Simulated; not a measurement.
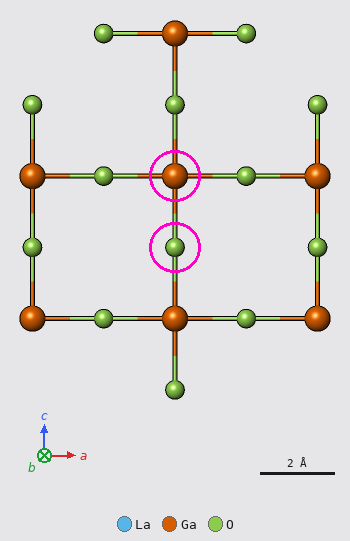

Perfect LaGaO3. The picture is a ball-and-stick view of the atoms within 5.6 Å of one point, in a slice 3.4 Å thick across the line of sight, seen along the b axis.

The calculation used DFT, PBEsol, PAW, plane waves. Settings: plane-wave cutoff 420 eV; k-point mesh 1 × 1 × 1; mesh shifted by (0.25, 0.25, 0.25); no spin polarisation. Fermi-Dirac smearing of 0.01 eV. The axes drawn are those of the host's conventional cell.

A gallium atom is replaced by lithium and an oxygen atom is taken out (a vacancy), the two sites 1.9 Å apart at the ringed places, in charge state 0. The supercell has 40 sites, and the atoms are relaxed at the host's cell.

How do the neighbours respond?

Answer. In the host the Ga atom has 6 O at 1.93 Å; the Li atom ends with 5 O at 1.83 to 2.03 Å. Around the empty O site the host had 2 Ga at 1.93 Å; after relaxation the nearest atoms are 1 Li at 2.07 Å, 1 Ga at 2.08 Å, 2 O at 2.39 Å. Of the host's atoms, an oxygen atom moves furthest from its site, by 0.50 Å. The Li atom itself moves about 0.16 Å from where it was put, the exact value depending on how a shift of the host is counted.

The relaxed defect, seen from the same direction:

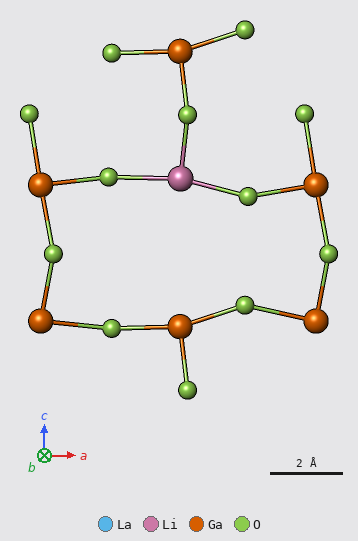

Limits of the set-up: the periodic images lie only 7.7 Å apart, so the values are limited by the cell's size.

Cost: the PBEsol relaxation behind this (39 atoms in its input) took 21 s on 8 threads of Intel Xeon 6975P-C. The command was `dft run in.yaml --threads 8 --pin off --max-ram 13300MiB --runs-dir r --events-out ev --progress --plain`. The machine was shared, so the time is rough. The program was a development build.
